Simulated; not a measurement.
# How the atoms sit in InGa₃As₄

InGa₃As₄ (space group P4̄3m, No. 215); a = 5.768 Å. Cell and atoms were relaxed with PBEsol.

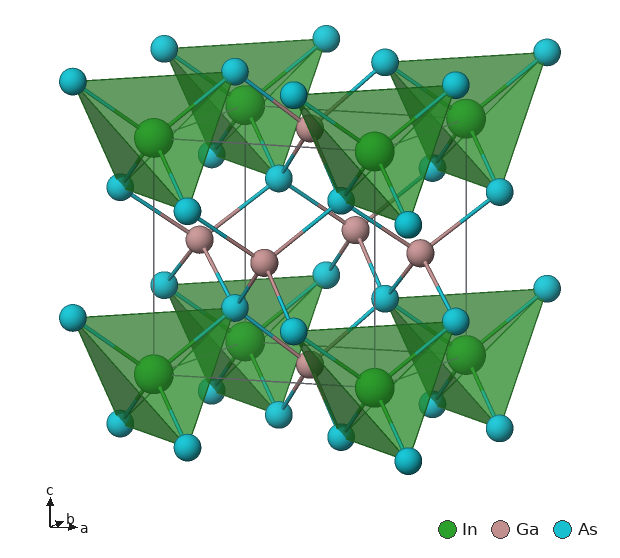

The In atoms sit inside the shaded polyhedra. Thin lines mark the conventional cell. Atoms beyond the cell are drawn where they complete the neighbours of those inside.

Each In has four As neighbours, 2.59 Å away, at the corners of a regular tetrahedron. Each Ga has four As neighbours, 2.47 Å away, at the corners of a tetrahedron. No two InAs₄ tetrahedra have an atom in common. The GaAs₄ tetrahedra share corners with one another. Each As is bound to three Ga and one In. Taken together, the bonds run through the whole crystal in three dimensions.

The conventional cell holds 1 formula unit in 191.9 Å³, which makes a density of 5.40 g/cm³. This arrangement was built for the calculation; it isn't taken from a measured crystal.

Run time: 44 s on 4 threads of Arm Neoverse V1, shared host (cell relaxation, PBEsol, InGa3As4, 8 atoms, k-mesh 6×6×6, cutoff 420 eV).
